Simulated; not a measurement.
**H4OSi···NH3: density, localisation and related maps**

```xyz
10

Si    0.0652   -0.5044   -0.4812
N     0.3260    0.2166    2.6239
H    -0.4747    0.3369    3.2196
H     1.1058    0.6624    3.0747
H     1.1840    0.4495   -0.3879
H    -1.2126    0.1354   -0.1206
H    -0.0386   -0.9516   -1.8985
O     0.3566   -1.8658    0.4302
H     0.3387   -2.6999   -0.0095
H     0.5223   -0.7683    2.5723
```

Level of theory: RHF/def2-SVP.

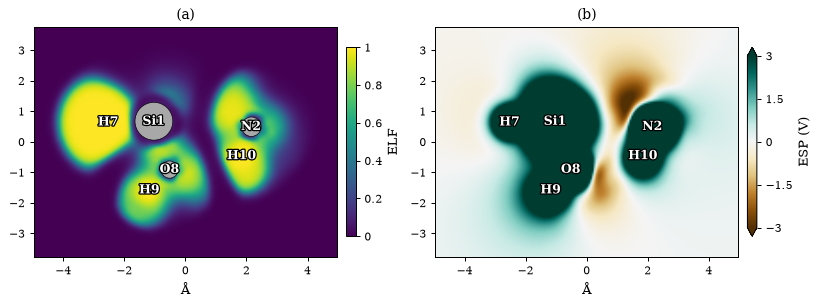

Figure 1. (a) electron localisation function; (b) molecular electrostatic potential on the plane of atoms H7, Si1 and O8. Grey discs cover the atomic cores in the ELF map.

Question: Describe what can be read from this map.

Answer: The section cuts through Si, N, H and O sites. Si1···N2 (3.20 Å): the ELF dips to about 0 between them. Si–O (1.66 Å): the ELF peaks at about 0.90 between the atoms; a polar covalent bond. O–H (0.94 Å): the ELF climbs to about 1 towards the hydrogen, as it does in any bond to H: a covalent bond by its length. N–H (1.01 Å): the ELF climbs to about 1 towards the hydrogen: a covalent bond by its length. Si–H (1.49 Å): the ELF climbs to about 1 towards the hydrogen. The ELF also peaks beside O8, away from the bonds: lone-pair regions. Outside the dense part of the complex the potential is most negative (−3.1 V) near N2.

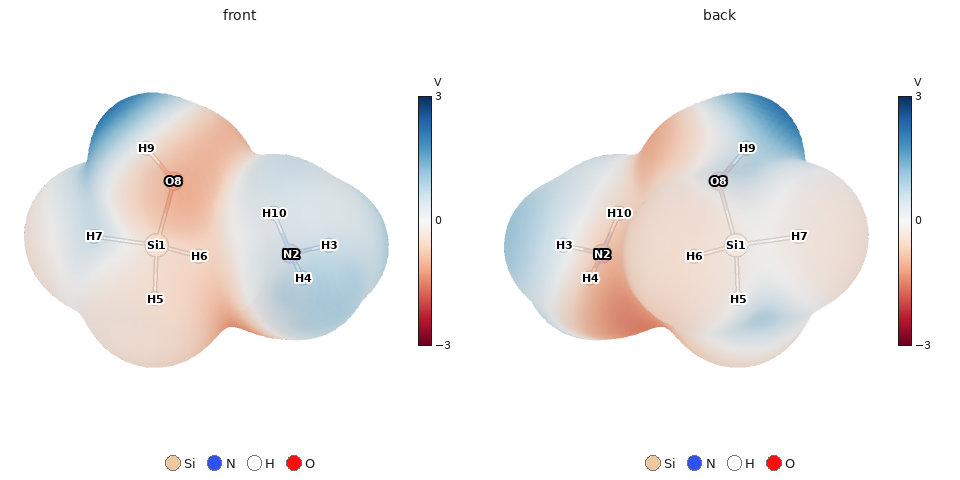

Figure 2. The electrostatic potential painted on the density surface at 0.001 e/bohr³, seen from the front and from behind; the colour scale runs from red (negative) to blue (positive).

Question: Where is the surface potential most negative and most positive?

Answer: The most negative region (about −1.5 V) lies over N2, the most positive (about +2.0 V) over H9. N2 is a likely acceptor of a hydrogen bond.

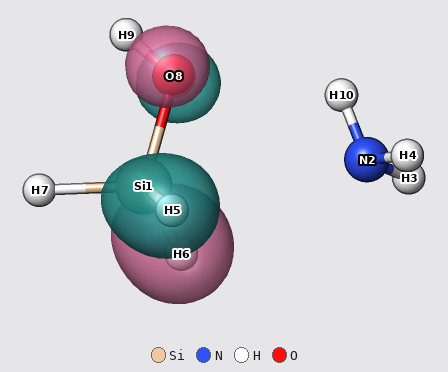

Figure 3. The HOMO−1 at ±0.2 Å⁻³ᐟ² (teal and pink are the two phases), seen at a tilt.

Question: Where does this orbital lie, and at what energy?

Answer: Its weight (Hirshfeld) is mainly on Si1 (about 30 %), H6 (about 25 %), O8 (about 25 %) and H5 (about 20 %). Its energy is −12.10 eV.

Run time: the run behind this (10 atoms in its input) needed 7.6 s of wall time on one thread of Arm Neoverse V2, with a peak memory of 0.13 GiB. The command was `dft run input.yaml --threads 1 --pin off --max-ram 2048MiB --backend cpu --events-out ev --progress --plain --runs-dir out`. The host was shared, and the program was a development build.
